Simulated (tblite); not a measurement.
## CH₅F₂Ge (charge −1): frequency calculation

CH₅F₂Ge, charge −1, computed with GFN2-xTB harmonic vibrations, gas phase (tblite 0.8.0).

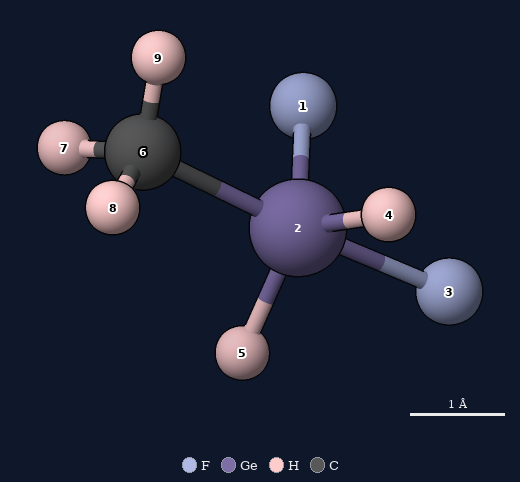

Figure 1. The structure as given in the input (ball-and-stick view, seen at a tilt; atoms are numbered from 1 in the order of the input). Sticks mark near contacts. Bond lengths as drawn: C–Ge 2.04 Å, C–H 1.09 Å, F–Ge 1.82 to 2.00 Å and Ge–H 1.54 Å.

## Input file
```
{"job": {"kind": "ir", "xc": "GFN2-xTB", "basis": "xTB"}, "charge": -1, "multiplicity": 1}
F     -1.121718     1.210019    -0.316028
Ge    -0.155770    -0.277944     0.079236
F      1.412490     0.924499    -0.216836
H      0.415230    -0.367505     1.502250
H      0.434971    -1.034743    -1.118508
C     -1.851370    -1.385535     0.347183
H     -2.461892    -1.426540    -0.553441
H     -1.601570    -2.414137     0.610827
H     -2.484035    -0.995690     1.143505
```

The first line tells a small driver script what to run in tblite; the rest is the geometry in Å.

Machine: 1 CPU thread, shared host.

Run as:
```bash
OMP_NUM_THREADS=1 python <driver script> task.json out
```

## Log
```
mode    cm-1     km/mol
  1     120.9      0.69
  2     129.5      7.38
  3     144.0      6.54
  4     236.7      1.95
  5     266.1    134.61
  6     369.5    107.83
  7     373.1     67.48
  8     479.5    139.19
  9     534.5    192.70
 10     664.3     89.33
 11     713.2    167.09
 12     894.7     59.57
 13     907.2    296.78
 14    1337.3     12.27
 15    1524.1     13.47
 16    1526.2      4.59
 17    1601.8    316.27
 18    1715.5    974.55
 19    2963.6    142.56
 20    2982.2    134.23
 21    2996.2     54.15
ZPE 134.460  H(298)-E 156.142  G(298)-E 52.850 kJ/mol  S 346.44 J/(mol K)
```

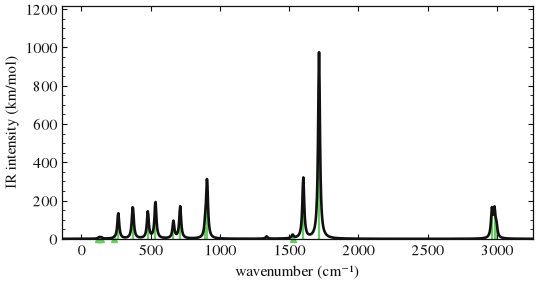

Figure 2. Harmonic infrared spectrum, unscaled: sticks (degenerate modes added up, dark ones marked on the axis) with a Lorentzian envelope of 16 cm⁻¹ full width, scaled to the tallest stick. 21 modes from 121 to 2996 cm⁻¹, none imaginary. The strongest line is at 1716 cm⁻¹ (975 km/mol).

## Results in brief

| quantity | value |
| --- | --- |
| outcome | converged |
| total energy | −445.4156 eV |
| zero-point energy | 32.1370 kcal/mol |
| peak memory | 0.33 GiB |

Cost: the GFN2-xTB harmonic vibrations run behind this (9 atoms in its input) took 0.19 s on one thread of Arm Neoverse V1. The machine was shared with other jobs, which can slow a run.
